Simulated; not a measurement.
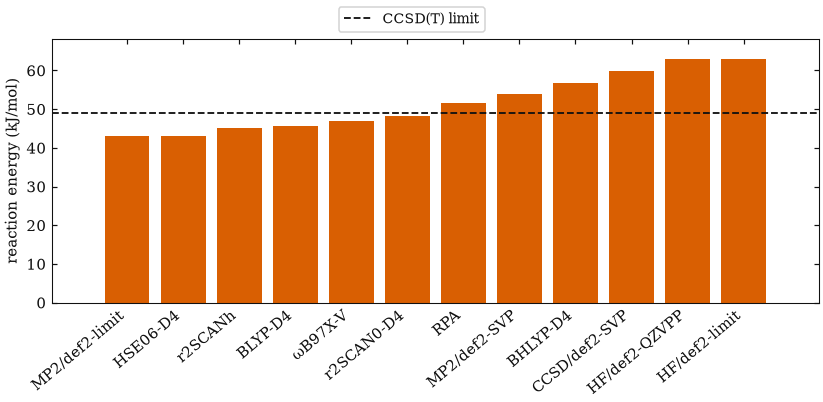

Electronic reaction energy of CH₆BFO₂Si (COB(F)O[SiH3]) + HCl (Cl) → CH₃BClFO (COB(F)Cl) + SiH₄O (O[SiH3]) (SMILES in brackets) at several levels (functionals in def2-TZVPP unless a basis is named), isolated molecules at PBE0-D4 triple-zeta geometries, minima by their frequencies, no zero-point or thermal terms. The line is frozen-core CCSD(T) at the basis limit (MP2 extrapolated from triple and quadruple zeta, plus CCSD(T) less MP2 in a smaller set). RPA holds a correlation term that converges slowly with the basis, so part of the distance to the limit is basis error. No dispersion term is added to r2SCANh. The distance of MP2/def2-SVP and CCSD/def2-SVP to the limit includes basis error.

What do zero-point energy and temperature add?

Zero-point change 6.3 kJ/mol; at 298.15 K and 1 bar the CCSD(T) limit plus thermal terms gives an enthalpy of reaction of 53.0 and a free energy of 46.1 kJ/mol (harmonic PBE0-D4 modes, ideal gas).

What range do the values span, the line included?

From 43.1 kJ/mol (MP2/def2-limit) to 63.1 kJ/mol (HF/def2-limit).

Known limits of this run: one conformer of each flexible molecule.
